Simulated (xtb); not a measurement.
**Run report: C3H4O2, frequency calculation (part 1 of 2)**

The run: frequency calculation of C3H4O2, SMILES C=C(O)C=O. Method and program: GFN2-xTB (xtb 6.7.1).

The geometry was optimised with GFN2-xTB.

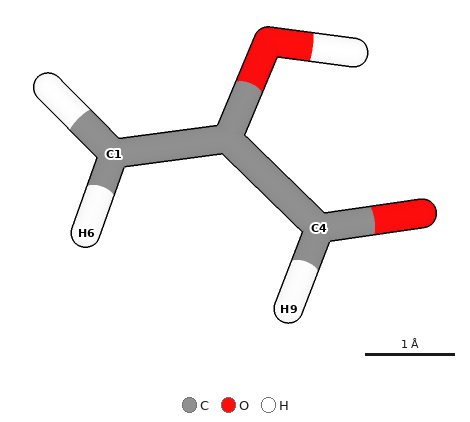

*The structure as given in the input (stick view, seen at a tilt; atoms are numbered from 1 in the order of the input).*

Bond lengths as drawn: C–C 1.34 to 1.47 Å, C–H 1.07 to 1.10 Å, C–O 1.21 to 1.35 Å and H–O 0.98 Å.

The input (start.xyz):
```
9

C     -0.15930     0.33178     1.35225
C      0.26920     0.07132     0.11287
O      1.56117     0.17149    -0.26217
C     -0.64584    -0.35310    -0.96204
O     -0.24420    -0.58578    -2.07831
H     -1.19885     0.23791     1.60259
H      0.52297     0.63932     2.12332
H      1.60162    -0.07140    -1.20565
H     -1.70676    -0.44155    -0.68285
```

File xcontrol:
```
$symmetry
   desy=0.001
$end
```

Machine: 1 thread of Intel Xeon @ 2.70GHz, 189 GiB of memory available, shared host.

Launch command:
```bash
xtb start.xyz -I xcontrol -c 0 --gfn 2 --hess -P 1 > xtb.out 2> xtb.err
```

The program's output:
```
* xtb version 6.7.1
   ID    Z sym.   atoms
    1    6 C      1, 2, 4
    2    8 O      3, 5
    3    1 H      6-9

           -------------------------------------------------
          |                Calculation Setup                |
           -------------------------------------------------

          program call               : xtb start.xyz -I xcontrol -c 0 --gfn 2 --hess -P 1
          coordinate file            : start.xyz
          omp threads                :                     1

           -------------------------------------------------
          |                 G F N 2 - x T B                 |
           -------------------------------------------------

      * Hamiltonian:
        H0-scaling (s, p, d)           1.850000    2.230000    2.230000
        zeta-weighting                 0.500000
      * Dispersion:
        s8                             2.700000
        a1                             0.520000
        a2                             5.000000
        s9                             5.000000
      * Repulsion:
        kExp                           1.500000    1.000000
        rExp                           1.000000
      * Coulomb:
        alpha                          2.000000
        third order                    shell-resolved
        anisotropic                    true
        a3                             3.000000
        a5                             4.000000
        cn-shift                       1.200000
        cn-exp                         4.000000
        max-rad                        5.000000

          ...................................................
          :                      SETUP                      :
          :.................................................:
          :  # basis functions                  24          :
          :  # atomic orbitals                  24          :
          :  # shells                           14          :
          :  # electrons                        28          :
          :  max. iterations                   250          :
          :  Hamiltonian                  GFN2-xTB          :
          :  restarted?                      false          :
          :  GBSA solvation                  false          :
          :  PC potential                    false          :
          :  electronic temp.          300.0000000     K    :
          :  accuracy                    1.0000000          :
          :  -> integral cutoff          0.2500000E+02      :
          :  -> integral neglect         0.1000000E-07      :
          :  -> SCF convergence          0.1000000E-05 Eh   :
          :  -> wf. convergence          0.1000000E-03 e    :
          :  Broyden damping             0.4000000          :
          :  net charge                          0          :
          :  unpaired electrons                  0          :
          ...................................................

 iter      E             dE          RMSdq      gap      omega  full diag
   1    -16.6913045 -0.166913E+02  0.550E+00    3.40       0.0  T
   2    -16.7093845 -0.180800E-01  0.336E+00    2.83       1.0  T
   3    -16.6996907  0.969377E-02  0.206E+00    3.15       1.0  T
   4    -16.7191789 -0.194881E-01  0.799E-01    2.86       1.0  T
   5    -16.7215818 -0.240289E-02  0.125E-01    2.88       1.0  T
   6    -16.7216102 -0.284107E-04  0.528E-02    2.91       1.0  T
   7    -16.7216135 -0.329286E-05  0.180E-02    2.90       1.8  T
   8    -16.7216141 -0.628212E-06  0.626E-03    2.90       5.3  T
   9    -16.7216141 -0.439456E-07  0.246E-03    2.90      13.5  T
  10    -16.7216142 -0.327855E-07  0.694E-04    2.90      48.1  T
  11    -16.7216142 -0.754113E-09  0.171E-04    2.90     195.1  T

   *** convergence criteria satisfied after 11 iterations ***

         #    Occupation            Energy/Eh            Energy/eV
      -------------------------------------------------------------
         1        2.0000           -0.7394275             -20.1208
       ...           ...                  ...                  ...
         8        2.0000           -0.5519384             -15.0190
         9        2.0000           -0.5261763             -14.3180
        10        2.0000           -0.5227332             -14.2243
        11        2.0000           -0.5042551             -13.7215
        12        2.0000           -0.4881454             -13.2831
        13        2.0000           -0.4249359             -11.5631
        14        2.0000           -0.4141353             -11.2692 (HOMO)
        15                         -0.3075810              -8.3697 (LUMO)
        16                         -0.1797312              -4.8907
        17                          0.0544227               1.4809
        18                          0.0882092               2.4003
        19                          0.1561122               4.2480
       ...                                ...                  ...
        24                          0.6466059              17.5950
      -------------------------------------------------------------
                  HL-Gap            0.1065542 Eh            2.8995 eV
             Fermi-level           -0.3608581 Eh           -9.8194 eV

 SCC (total)                   0 d,  0 h,  0 min,  0.004 sec
 SCC setup                      ...        0 min,  0.000 sec (  1.985%)
 Dispersion                     ...        0 min,  0.000 sec (  1.078%)
 classical contributions        ...        0 min,  0.000 sec (  0.373%)
 integral evaluation            ...        0 min,  0.001 sec ( 14.114%)
 iterations                     ...        0 min,  0.002 sec ( 52.629%)
 molecular gradient             ...        0 min,  0.001 sec ( 27.177%)
 printout                       ...        0 min,  0.000 sec (  2.464%)

         :::::::::::::::::::::::::::::::::::::::::::::::::::::
         ::                     SUMMARY                     ::
         :::::::::::::::::::::::::::::::::::::::::::::::::::::
         :: total energy             -16.538428039783 Eh    ::
         :: gradient norm              0.000166434846 Eh/a0 ::
         :: HOMO-LUMO gap              2.899488462098 eV    ::
         ::.................................................::
         :: SCC energy               -16.721612763250 Eh    ::
         :: -> isotropic ES            0.039144923654 Eh    ::
         :: -> anisotropic ES          0.001698871479 Eh    ::
         :: -> anisotropic XC          0.002779009674 Eh    ::
         :: -> dispersion             -0.004174856308 Eh    ::
         :: repulsion energy           0.183184723467 Eh    ::
         :: add. restraining           0.000000000000 Eh    ::
         :: total charge              -0.000000000000 e     ::
         :::::::::::::::::::::::::::::::::::::::::::::::::::::

           -------------------------------------------------
          |                Numerical Hessian                |
           -------------------------------------------------
step length          :   0.00500
SCC accuracy         :   0.30000
Hessian scale factor :   1.00000
frozen atoms in %    :   0.00000    0
RMS gradient         :   0.00017
estimated CPU  time      0.00 min

writing file <hessian>.

 projected vibrational frequencies (cm⁻¹)
eigval :       -0.00    -0.00     0.00     0.00     0.00     0.00
eigval :      175.71   256.07   383.10   484.73   572.10   664.37
eigval :      681.07   852.71   889.37   925.12   963.04  1185.52
eigval :     1312.53  1328.90  1383.05  1657.35  1733.33  2841.81
eigval :     3133.53  3172.67  3337.13
           -------------------------------------------------
          |                Property Printout                |
           -------------------------------------------------

    * Orbital Energies and Occupations

         #    Occupation            Energy/Eh            Energy/eV
      -------------------------------------------------------------
         1        2.0000           -0.7394284             -20.1209
         2        2.0000           -0.7238190             -19.6961
         3        2.0000           -0.6680009             -18.1772
         4        2.0000           -0.6368005             -17.3282
         5        2.0000           -0.6063129             -16.4986
         6        2.0000           -0.6001615             -16.3312
         7        2.0000           -0.5648242             -15.3696
         8        2.0000           -0.5519393             -15.0190
         9        2.0000           -0.5261766             -14.3180
        10        2.0000           -0.5227337             -14.2243
        11        2.0000           -0.5042552             -13.7215
        12        2.0000           -0.4881454             -13.2831
        13        2.0000           -0.4249367             -11.5631
        14        2.0000           -0.4141354             -11.2692 (HOMO)
        15                         -0.3075823              -8.3697 (LUMO)
        16                         -0.1797321              -4.8908
        17                          0.0544224               1.4809
        18                          0.0882085               2.4003
        19                          0.1561118               4.2480
        20                          0.1809528               4.9240
        21                          0.2259656               6.1488
        22                          0.3952128              10.7543
        23                          0.4820768              13.1180
        24                          0.6466048              17.5950
      -------------------------------------------------------------
                  HL-Gap            0.1065531 Eh            2.8995 eV
             Fermi-level           -0.3608588 Eh           -9.8195 eV

     #   Z          covCN         q      C6AA      α(0)
     1   6 C        2.841    -0.110    30.774     9.091
     2   6 C        2.814     0.126    25.231     8.230
     3   8 O        1.659    -0.373    20.328     6.087
     4   6 C        2.765     0.189    23.963     8.017
     5   8 O        0.857    -0.333    20.384     6.053
     6   1 H        0.926     0.061     2.192     2.315
     7   1 H        0.926     0.078     1.996     2.210
     8   1 H        0.804     0.330     0.638     1.255
     9   1 H        0.923     0.033     2.550     2.497

 Mol. C6AA /au·bohr⁶  :        880.652588
 Mol. C8AA /au·bohr⁸  :      20060.969605
 Mol. α(0) /au        :         45.754297

Wiberg/Mayer (AO) data.
largest (>0.10) Wiberg bond orders for each atom
```

Run time: the xtb run behind this (9 atoms in its input) took 0.22 s on one thread of Intel Xeon at 2.7 GHz. The machine was shared with other jobs, which can slow a run.
